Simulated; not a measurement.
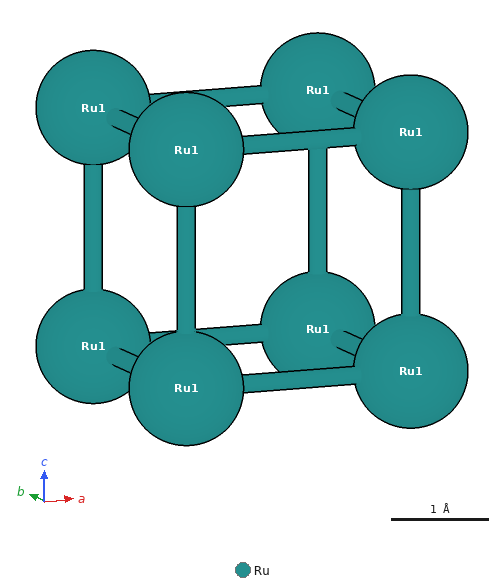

Figure 1. The structure (ball-and-stick view of the cell of the calculation, seen slightly off an axis; atoms are numbered from 1 in the order of the input). Near neighbours in the crystal (not all of them lie inside the picture): Ru has 6 Ru at 2.51 Å.

Run report: Ru, single-point calculation

Ru (Pm-3m, 1 atom in the cell), set up with DFT, PBE, dispersion d4, plane waves, norm-conserving potentials.

### Input file
```yaml
crystal:
  lattice:
    - [2.5115441295, 0.0, 0.0]
    - [0.0, 2.5115441295, 0.0]
    - [0.0, 0.0, 2.5115441295]
  atoms:
    - { symbol: Ru, position: [0.0, 0.0, 0.0] }
kpoints:
  mp_grid: { grid: [13, 13, 13] }
  band_path:
    path:
      - [0.0, 0.0, 0.0]
      - [0.0, 0.5, 0.0]
      - [0.5, 0.5, 0.0]
      - [0.0, 0.0, 0.0]
      - [0.5, 0.5, 0.5]
      - [0.0, 0.5, 0.0]
      - [0.5, 0.5, 0.5]
      - [0.5, 0.5, 0.0]
    npoints: 14
scf:
  occupations: { method: fermi_dirac, width: 0.08 }
  eigensolver: { kind: davidson }
hamiltonian:
  xc: pbe
  pseudopotentials: { kind: nc, accuracy: standard }
  dispersion: d4
output:
  forces: true
  stress: true
  eigenvalues: true
  efg: { contact_densities: true }
  populations: true
basis:
  precision: f64
```

Machine: 1 thread of Arm Neoverse V1, 24 GiB of memory available, shared host.

Launch command:
```bash
dft run input.yaml --threads 1 --pin off --max-ram 2048MiB --backend cpu --events-out ev --progress --plain --runs-dir out
```

### What the program printed
```
Error: output.efg without hamiltonian.pseudopotentials.kind: paw|paw_fr|all_electron or hamiltonian.pseudopotentials.kind: all_electron — the all-electron EFG reconstruction needs the PAW one-centre densities; drop the efg request, or set kind: paw (paw_fr under spin-orbit coupling) (under a functional that reads the kinetic-energy density, kind: paw is refused in some combinations and carries risks of its own in the rest: see hamiltonian.xc for the refusals and hamiltonian.pseudopotentials.kind for the risks, both in the input reference; kind: paw is refused beside gw.static_remainder)
```

### What the run reported

| quantity | value |
| --- | --- |
| outcome | refused by the program |
| space group (tolerance 0.01 Å) | Pm-3m (221) |

### Diagnosis

Settings chosen away from the usual ones: hamiltonian.dispersion = "d4", scf.eigensolver.kind = "davidson", basis.precision = "f64", hamiltonian.pseudopotentials = {"kind": "nc", "accuracy": "standard"}. The program refused the input: “output.efg without hamiltonian.pseudopotentials.kind: paw|paw_fr|all_electron or hamiltonian.pseudopotentials.kind: all_electron — the all-electron EFG reconstruction needs the PAW one-centre densities …”

Cost: the run behind this lasted 0.03 s of wall time on one thread of Arm Neoverse V1. The machine was shared with other jobs. The program was a development build.
